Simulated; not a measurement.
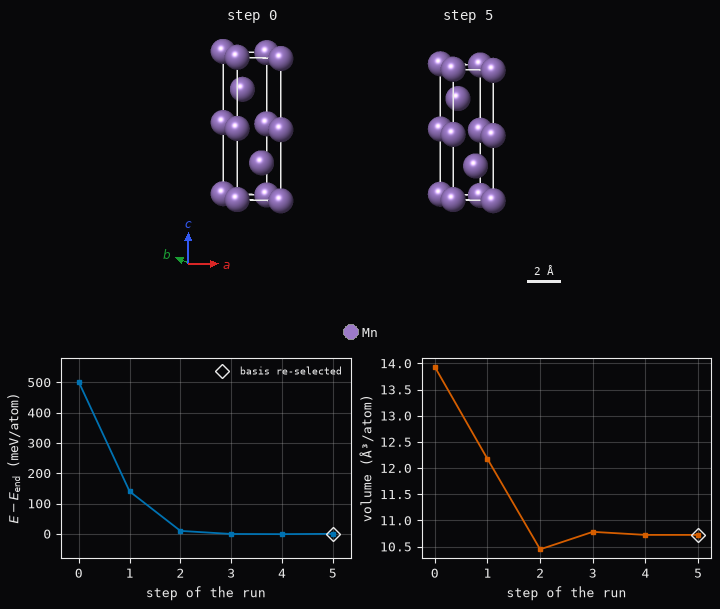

First and last geometry of a relaxation of a crystal of Mn (built on the dhcp_194 type) (coarse preliminary run), with the history of the run. Style: spheres-only. Shown: the cell of the calculation, slightly off an axis.

Case: dhcp type (P6_3/mmc, No. 194).

Computed with DFT PBE, scalar-relativistic, plane waves, PAW.

Input
```yaml
crystal:
  lattice:
    - [2.7123478499, 0.0, 0.0]
    - [-1.3561739249, 2.3489621419, 0.0]
    - [0.0, 0.0, 8.7478571597]
  atoms:
    - { symbol: Mn, position: [0.0, 0.0, 0.0], spin: 2.35 }
    - { symbol: Mn, position: [0.0, 0.0, 0.5], spin: 2.35 }
    - { symbol: Mn, position: [0.3333333333, 0.6666666667, 0.75], spin: 2.7 }
    - { symbol: Mn, position: [0.6666666667, 0.3333333333, 0.25], spin: 2.7 }
basis:
  ecutwfc: 420
kpoints:
  mp_grid: { grid: [9, 9, 2] }
hamiltonian:
  xc: pbe
scf:
  occupations: { method: gaussian, width: 0.1 }
  lower_state_search: "off"
output:
  forces: true
  stress: true
  eigenvalues: true
  populations: true
magnetization:
  spin_polarized: true
relax:
  adjacent_minimum: "off"
  f_tol: 0.04
  max_steps: 70
  cell: { stress_tol: 0.4 }
```

Did the run converge, and what did it change?

Answer. It converged. The energy falls by 501 meV per atom in 4 accepted moves (5 points after the start). All forces vanish by symmetry, so only the cell relaxes. Pressure: −18.74 GPa at the start and −0.15 GPa at the end. At 1 point the geometry stayed and the basis and grid were re-selected for the new cell (energy shift of 1.0 meV per atom at most each time). The atoms keep their places relative to the cell (all moves are under 0.005 Å). The drawn cell changes as follows: a = b 2.712 → 2.486 Å (−8.3 %), c 8.748 → 8.013 Å (−8.4 %); the volume changes by −23.0 %. Some distances before and after: Mn1–Mn1 2.712 → 2.486 Å, Mn1–Mn3 2.690 → 2.464 Å. The space group stays P6_3/mmc (No. 194). The program noted that the starting moments weren't kept. The run may lie on a higher electronic state than the lowest, so the end point isn't shown to be the ground-state structure.

Cost: the PBE cell relaxation behind this (4 atoms in its input) took 32 s of wall time on one thread (processor not recorded). The program was a development build.
